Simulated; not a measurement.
# Calculations on C2H8ClNSSi

Part 1: Relaxation

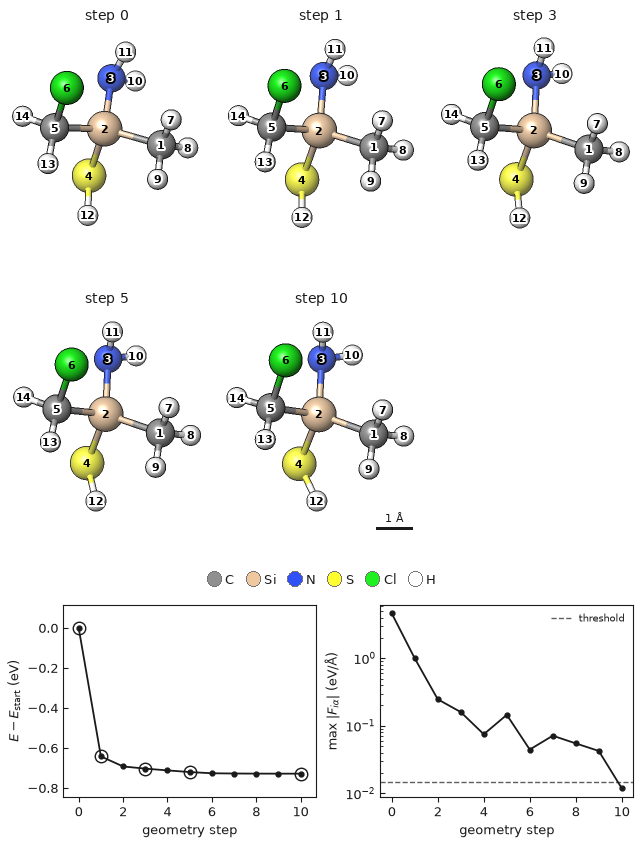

Frames of a relaxation of C2H8ClNSSi, marked on the history of the run. Style: ball-and-stick. Shown at a tilt.

The run was meant to prepare an end point of a later path (torsion) calculation, from a guessed geometry; whether the relaxed structure still is that end point isn't judged here.

The calculation used RKS B3LYP/STO-3G.

The input:
```yaml
crystal:
  periodic: [false, false, false]
  atoms:
    - { symbol: C, position_ang: [-0.8828, -0.8568, 1.0452] }
    - { symbol: Si, position_ang: [0.206, -0.1435, -0.2636] }
    - { symbol: "N", position_ang: [1.7793, -0.6158, 0.052] }
    - { symbol: S, position_ang: [-0.1656, -1.1397, -2.1048] }
    - { symbol: C, position_ang: [0.0299, 1.6763, -0.5223] }
    - { symbol: Cl, position_ang: [0.345, 2.5462, 1.0296] }
    - { symbol: H, position_ang: [-0.6726, -0.3957, 2.0236] }
    - { symbol: H, position_ang: [-0.8172, -1.8844, 1.1011] }
    - { symbol: H, position_ang: [-1.9696, -0.5481, 0.8499] }
    - { symbol: H, position_ang: [1.8916, -1.6292, 0.0347] }
    - { symbol: H, position_ang: [2.0677, -0.3531, 1.0332] }
    - { symbol: H, position_ang: [-1.4972, -0.7486, -2.185] }
    - { symbol: H, position_ang: [-1.0331, 1.9788, -0.8359] }
    - { symbol: H, position_ang: [0.7056, 2.0844, -1.2287] }
basis:
  gaussian: { orbitals: STO-3G }
hamiltonian:
  xc: b3lyp
relax:
  f_tol: 0.015
  max_steps: 40
```

Launched with:
```bash
dft run input.yaml --threads 1 --pin off --max-ram 2048MiB --backend cpu --events-out ev --progress --plain --runs-dir out
```

> What happens along the run?

Over 10 geometry steps the energy falls by 0.728 eV. The largest force component goes from 4.6 to 0.012 eV/Å. The atom that moves furthest after the best rigid fit is H11 (0.48 Å). By element the largest moves are H 0.48 Å, Cl 0.35 Å, C 0.20 Å, S 0.18 Å, N 0.13 Å, Si 0.13 Å. Among the contacts that change: Si2–N3 1.673 → 1.766 Å, C1–H8 1.031 → 1.098 Å, C5–Cl6 1.807 → 1.863 Å, Si2–C5 1.847 → 1.901 Å. Among the angles between lasting bonds that change: N3–Si2–C5 113.2° → 104.4°, C1–Si2–N3 108.2° → 116.0°, C1–Si2–C5 115.1° → 107.7°. Among other motions, groups turn about Si2–S4 by about 25°, Si2–N3 by about 20°. The run took roughly 29 core-seconds on a shared host. From step 0 to 1: H10 moves most (0.18 Å), energy −0.641 eV. From step 1 to 3: H11 moves most (0.15 Å), energy −0.061 eV. From step 3 to 5: H12 moves most (0.12 Å), energy −0.017 eV. From step 5 to 10: H12 moves most (0.20 Å), energy −0.008 eV.

```json
{"step": "0", "E − E(0), eV": "0.0000", "largest force component, eV/Å": "4.5892"}
{"step": "1", "E − E(0), eV": "-0.6414", "largest force component, eV/Å": "0.9917"}
{"step": "2", "E − E(0), eV": "-0.6915", "largest force component, eV/Å": "0.2470"}
{"step": "3", "E − E(0), eV": "-0.7024", "largest force component, eV/Å": "0.1598"}
{"step": "4", "E − E(0), eV": "-0.7112", "largest force component, eV/Å": "0.0751"}
{"step": "5", "E − E(0), eV": "-0.7195", "largest force component, eV/Å": "0.1456"}
{"step": "6", "E − E(0), eV": "-0.7256", "largest force component, eV/Å": "0.0446"}
{"step": "7", "E − E(0), eV": "-0.7268", "largest force component, eV/Å": "0.0715"}
{"step": "8", "E − E(0), eV": "-0.7274", "largest force component, eV/Å": "0.0550"}
{"step": "9", "E − E(0), eV": "-0.7276", "largest force component, eV/Å": "0.0426"}
{"step": "10", "E − E(0), eV": "-0.7276", "largest force component, eV/Å": "0.0120"}
```

Limits of the set-up: STO-3G is a minimal basis, so the numbers are rough.

Part 2: Relaxation

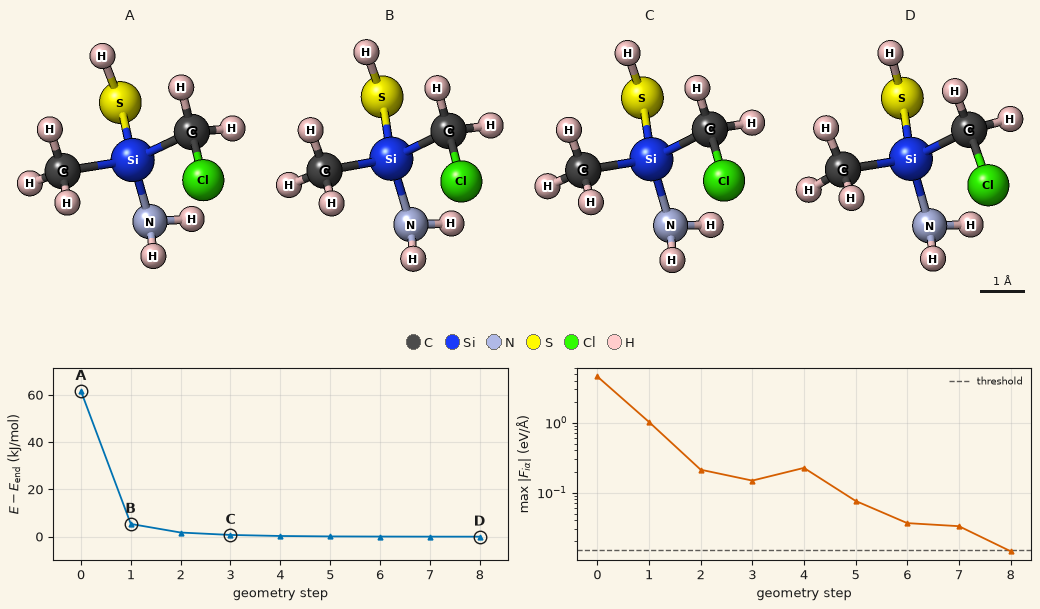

Frames of a relaxation of C₂H₈ClNSSi, marked on the history of the run. A ball-and-stick model, seen face on.

The run was meant to prepare an end point of a later path (torsion) calculation, from a guessed geometry; whether the relaxed structure still is that end point isn't judged here.

Theory: RKS B3LYP/STO-3G.

The input:
```yaml
crystal:
  periodic: [false, false, false]
  atoms:
    - { symbol: C, position_ang: [-0.8828, -0.8568, 1.0452] }
    - { symbol: Si, position_ang: [0.206, -0.1435, -0.2636] }
    - { symbol: "N", position_ang: [1.7793, -0.6158, 0.052] }
    - { symbol: S, position_ang: [-0.1656, -1.1397, -2.1048] }
    - { symbol: C, position_ang: [0.0299, 1.6763, -0.5223] }
    - { symbol: Cl, position_ang: [0.345, 2.5462, 1.0296] }
    - { symbol: H, position_ang: [-0.6726, -0.3957, 2.0236] }
    - { symbol: H, position_ang: [-0.8172, -1.8844, 1.1011] }
    - { symbol: H, position_ang: [-1.9696, -0.5481, 0.8499] }
    - { symbol: H, position_ang: [2.10145, -0.30609, 0.96862] }
    - { symbol: H, position_ang: [2.45721, -0.15691, -0.61493] }
    - { symbol: H, position_ang: [-1.4972, -0.7486, -2.185] }
    - { symbol: H, position_ang: [-1.0331, 1.9788, -0.8359] }
    - { symbol: H, position_ang: [0.7056, 2.0844, -1.2287] }
basis:
  gaussian: { orbitals: STO-3G }
hamiltonian:
  xc: b3lyp
relax:
  f_tol: 0.015
  max_steps: 40
```

Launched with:
```bash
dft run input.yaml --threads 1 --pin off --max-ram 2048MiB --backend cpu --events-out ev --progress --plain --runs-dir out
```

**What happens along the run?**

After 8 geometry steps the energy has fallen by 61.6 kJ/mol. Largest force component: 4.6 eV/Å at the start, 0.014 eV/Å at the end. The largest move after the best rigid fit is that of H14, 0.22 Å. By element the largest moves are H 0.22 Å, Cl 0.18 Å, S 0.13 Å, Si 0.11 Å, N 0.10 Å, C 0.08 Å. Some distances before and after: Si2–N3 1.673 → 1.764 Å, Si2–C5 1.847 → 1.916 Å, C1–H8 1.031 → 1.097 Å, C5–Cl6 1.807 → 1.862 Å. Among the angles between lasting bonds that change: C1–Si2–C5 115.1° → 107.2°, C1–Si2–S4 109.3° → 114.5°, N3–Si2–S4 101.3° → 106.3°. From step 0 to 1: S4 moves most (0.16 Å), energy −56.2 kJ/mol. From step 1 to 3: H14 moves most (0.07 Å), energy −4.66 kJ/mol. From step 3 to 8: Cl6 moves most (0.18 Å), energy −0.73 kJ/mol.

Limits of the set-up: STO-3G is a minimal basis, so the numbers are rough.

Part 3: Path

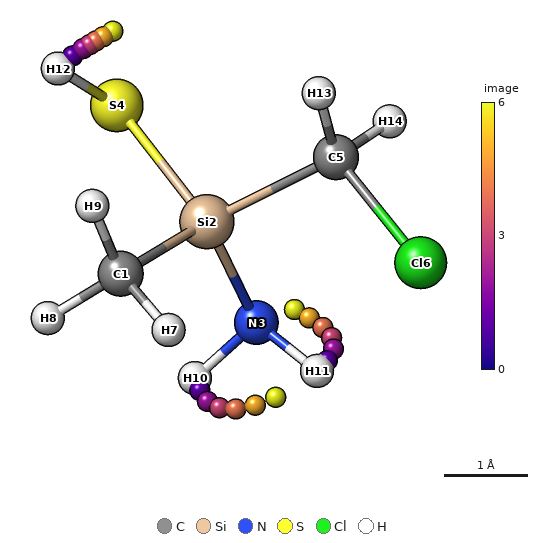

A search for the minimum-energy path of C$_{2}$H$_{8}$ClNSSi by the nudged elastic band. Images are numbered from 0 (start) to 6 (end). The start is drawn whole; smaller spheres mark the moving atoms (H) in the later images, joined by lines and coloured by the number of the image. Style: ball-and-stick. Shown at a tilt.

These are results of RKS B3LYP/STO-3G, not measurements.

The input:
```yaml
crystal:
  periodic: [false, false, false]
  atoms:
    - { symbol: C, position_ang: [-1.053906, -0.821264, 0.95146] }
    - { symbol: Si, position_ang: [0.178392, -0.231906, -0.352594] }
    - { symbol: "N", position_ang: [1.879254, -0.57378, -0.020619] }
    - { symbol: S, position_ang: [-0.26566, -1.097373, -2.254851] }
    - { symbol: C, position_ang: [0.082855, 1.665801, -0.423772] }
    - { symbol: Cl, position_ang: [0.637187, 2.4121, 1.190299] }
    - { symbol: H, position_ang: [-0.858378, -0.333641, 1.915367] }
    - { symbol: H, position_ang: [-0.992219, -1.906504, 1.10348] }
    - { symbol: H, position_ang: [-2.085629, -0.583003, 0.661934] }
    - { symbol: H, position_ang: [2.033025, -1.564289, 0.286849] }
    - { symbol: H, position_ang: [2.227415, 0.017928, 0.773272] }
    - { symbol: H, position_ang: [-1.602635, -1.152878, -2.010254] }
    - { symbol: H, position_ang: [-0.938069, 2.046482, -0.596248] }
    - { symbol: H, position_ang: [0.745368, 2.093128, -1.195324] }
basis:
  gaussian: { orbitals: STO-3G }
hamiltonian:
  xc: b3lyp
neb:
  order_check: false
  images: 5
  f_tol: 0.03
  max_iterations: 60
  initial_path: idpp
  final_atoms:
    - { symbol: C, position_ang: [-1.08225799, -0.89041977, 1.0224024] }
    - { symbol: Si, position_ang: [0.1500999, -0.33798496, -0.28244988] }
    - { symbol: "N", position_ang: [1.75159121, -0.90362569, 0.19300216] }
    - { symbol: S, position_ang: [-0.21054772, -1.13107294, -2.23514978] }
    - { symbol: C, position_ang: [0.03404872, 1.57117661, -0.40051105] }
    - { symbol: Cl, position_ang: [0.60526667, 2.36610085, 1.18321919] }
    - { symbol: H, position_ang: [-0.89545883, -0.37416885, 1.97339111] }
    - { symbol: H, position_ang: [-1.00544463, -1.97005527, 1.20145656] }
    - { symbol: H, position_ang: [-2.11462364, -0.6709264, 0.72153052] }
    - { symbol: H, position_ang: [1.99126025, -0.58959482, 1.16474596] }
    - { symbol: H, position_ang: [2.51045254, -0.50595416, -0.41222507] }
    - { symbol: H, position_ang: [-1.42132764, -0.5193751, -2.34252203] }
    - { symbol: H, position_ang: [-0.99709867, 1.93006202, -0.56288282] }
    - { symbol: H, position_ang: [0.67103981, 1.99663948, -1.19500826] }
```

Run as
```bash
dft run input.yaml --threads 1 --pin off --max-ram 2048MiB --backend cpu --events-out ev --progress --plain --runs-dir out
```

What moves, how far, and at what cost in energy?

Answer. The motion is a rotation about the Si2–N3 bond by about 100°, with a turn of about 30° about Si2–S4. No bond forms or breaks between the ends. Bond angles that change up to the highest image, for instance: C1–Si2–N3 116.0° → 111.2°, N3–Si2–C5 104.4° → 109.0°. The highest point, image 3, lies 0.042 eV above the start and 0.039 eV above the end; the end is at 0.003 eV relative to the start. The band converged in 10 iterations. The largest component of the band force went from 0.55 to 0.012 eV/Å. The climbing image converged on the top of the path. Its vibrational analysis gives one imaginary mode (170i cm⁻¹), as a transition state must have.

Limits of the set-up: STO-3G is a minimal basis, so the numbers are rough.

The run took about 120 core-seconds on a shared host.
